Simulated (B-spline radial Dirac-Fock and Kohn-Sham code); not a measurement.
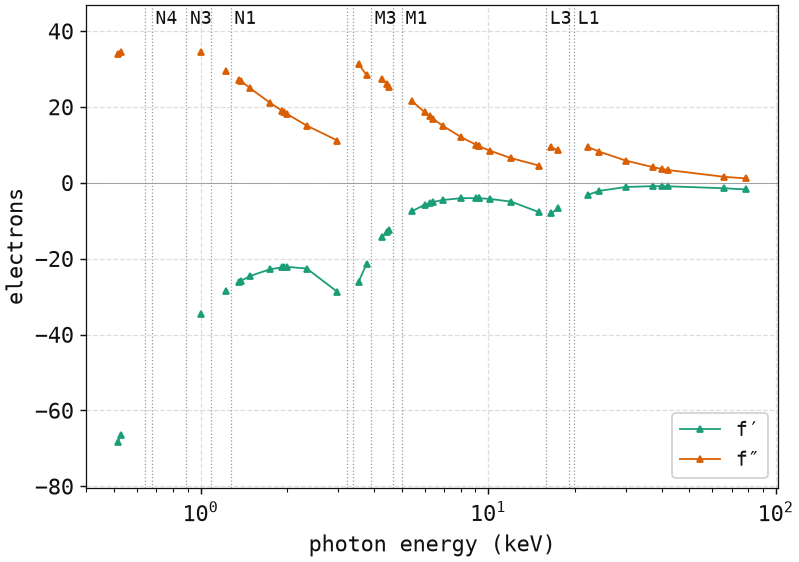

Anomalous X-ray scattering factors f′ and f″ against photon energy at the marked points (none within 2.5 % of an edge; lines break at edges), with edges marked. Species: neutral actinium. Method: a dispersion relation over the photoeffect in a Dirac–Hartree–Slater potential, tabulated edges, no fine structure (computed with a B-spline radial code).

What are f′ and f″ at Cu Kα?

Answer. f′ = −4.04 and f″ = 12.0 electrons at 8.048 keV.

What are f′ and f″ at Mo Kα?

Answer. f′ = −6.70 and f″ = 8.56 electrons at 17.48 keV.
